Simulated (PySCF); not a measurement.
C₆H₈N₂: NMR shielding calculation

System: C₆H₈N₂.
Method: GIAO PBE0/ANO-RCC-VDZP NMR shielding, non-relativistic, gas phase (PySCF 2.14.0).

The geometry comes from this level: GFN2-xTB. It belongs to a series of runs on one base structure; here: PBE0/ANO-RCC-VDZP; aux def2-qzvpp-jkfit. Figures and captions count atoms from 1; the log counts them from 0 in places.

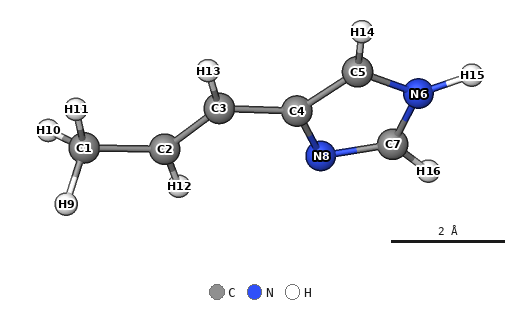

*The structure as given in the input (ball-and-stick view, seen at a tilt; atoms are numbered from 1 in the order of the input).*

Bond lengths as drawn: C–C 1.33 to 1.49 Å, C–H 1.07 to 1.09 Å, C–N 1.30 to 1.37 Å and H–N 1.01 Å.

Input:
```
{"job": {"kind": "nmr", "xc": "PBE0", "basis": "ANO-RCC-VDZP", "pop": true, "scf": {"aux": "def2-qzvpp-jkfit"}}, "charge": 0, "multiplicity": 1}
C      3.002920    -0.617775    -0.419631
C      1.537659    -0.397001    -0.568022
C      0.722066    -0.033083     0.417543
C     -0.696259     0.173564     0.239031
C     -1.623579     0.552457     1.181542
N     -2.822974     0.615199     0.528914
C     -2.578768     0.276880    -0.762213
N     -1.325749     0.008668    -0.967325
H      3.554866     0.046151    -1.085408
H      3.259826    -1.640990    -0.694826
H      3.326369    -0.437667     0.603191
H      1.120516    -0.547442    -1.553630
H      1.094439     0.129971     1.421099
H     -1.525856     0.773849     2.224347
H     -3.709006     0.865408     0.936221
H     -3.344071     0.240755    -1.512245
```

The first line tells a small driver script what to run in PySCF; the rest is the geometry in Å.

Launch command:
```bash
OMP_NUM_THREADS=1 python <driver script> task.json out
```

The program's output:
```
final grid: 132208 points
cycle   1  E = -342.5661256501  dE =  1.503e+00  |g| = 4.891e-01  |ddm| = 5.761e+00
cycle   2  E = -342.4750951710  dE =  9.103e-02  |g| = 7.935e-01  |ddm| = 1.540e+00
cycle   3  E = -342.6310172076  dE = -1.559e-01  |g| = 1.521e-01  |ddm| = 1.025e+00
cycle   4  E = -342.6360116229  dE = -4.994e-03  |g| = 3.788e-02  |ddm| = 1.692e-01
cycle   5  E = -342.6363156797  dE = -3.041e-04  |g| = 1.381e-02  |ddm| = 5.076e-02
cycle   6  E = -342.6363603055  dE = -4.463e-05  |g| = 3.644e-03  |ddm| = 1.741e-02
cycle   7  E = -342.6363635164  dE = -3.211e-06  |g| = 6.470e-04  |ddm| = 4.201e-03
cycle   8  E = -342.6363636046  dE = -8.818e-08  |g| = 3.053e-04  |ddm| = 9.565e-04
cycle   9  E = -342.6363636268  dE = -2.224e-08  |g| = 9.826e-05  |ddm| = 3.827e-04
cycle  10  E = -342.6363636291  dE = -2.285e-09  |g| = 3.304e-05  |ddm| = 1.259e-04
cycle  11  E = -342.6363636293  dE = -2.053e-10  |g| = 1.844e-05  |ddm| = 4.718e-05
converged SCF energy = -342.6363636293

GIAO shielding tensors (ppm)
atom      isotropic    diamagn.    paramagn.     s11        s22        s33       span
  0 C      171.030     239.796     -68.766    160.766    162.513    189.812     29.046
  1 C       60.773     250.342    -189.569    -42.442     53.065    171.695    214.137
  2 C       67.446     252.527    -185.081    -33.328     88.641    147.027    180.355
  3 C       47.141     248.942    -201.801    -18.492     30.161    129.755    148.248
  4 C       79.676     255.687    -176.011     12.822     78.925    147.280    134.457
  5 N       97.659     312.708    -215.049     -3.688    119.849    176.816    180.503
  6 C       58.475     253.418    -194.943    -10.275     64.497    121.202    131.477
  7 N      -12.417     324.020    -336.437   -212.736    -84.027    259.512    472.248
  8 H       29.791      27.862       1.929     26.046     27.734     35.592      9.546
  9 H       29.789      27.859       1.930     26.048     27.723     35.596      9.548
 10 H       30.009      29.715       0.294     26.198     29.680     34.149      7.951
 11 H       24.440      34.552     -10.112     21.441     23.136     28.742      7.300
 12 H       25.234      34.879      -9.645     23.019     23.276     29.408      6.389
 13 H       24.929      34.291      -9.362     22.283     25.511     26.994      4.711
 14 H       23.025      31.186      -8.161     18.085     22.459     28.531     10.446
 15 H       24.359      31.151      -6.792     20.784     25.085     27.208      6.425
```

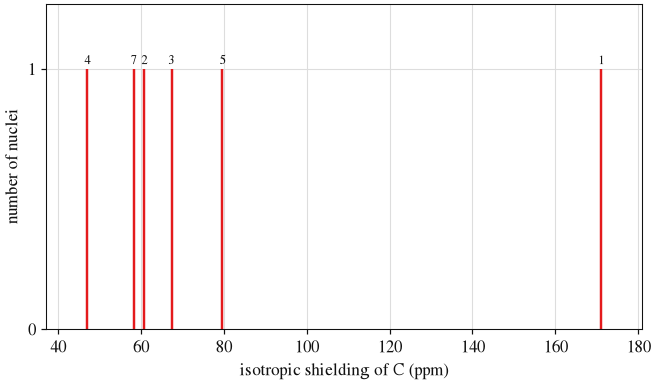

*Isotropic shieldings of the carbon nuclei in this fixed geometry, labelled by atom number; shielding grows to the right, so chemical shift grows to the left.*

The least shielded is C4 (47.1 ppm), the most shielded C1 (171.0 ppm).

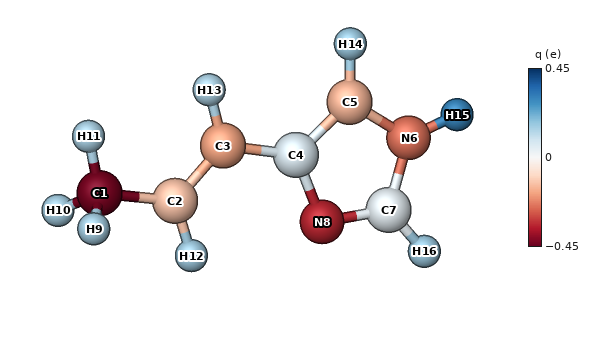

*IAO charges, as the colour of each atom (ball-and-stick view, seen at a tilt; atoms are numbered from 1 in the order of the input).*

By element: C −0.43 to +0.06, N −0.34 to −0.24 and H +0.14 to +0.29 e.

Summary:

| quantity | value |
| --- | --- |
| outcome | converged |
| total energy | −342.636364 hartree |
| HOMO | −5.70 eV |
| LUMO | 0.25 eV |
| dipole moment | 3.29 D |
| isotropic shielding, C | 47.1 to 171.0 ppm |
| isotropic shielding, N | −12.4 to 97.7 ppm |
| isotropic shielding, H | 23.0 to 30.0 ppm |
| hardware | 1 CPU thread, shared host |
| wall time | 34 s |
| peak memory | 0.75 GiB |

Notes:

Settings chosen away from the usual ones: PBE0/ANO-RCC-VDZP; aux def2-qzvpp-jkfit.

Hardware: one thread of Arm Neoverse V2. The machine was shared with other jobs.
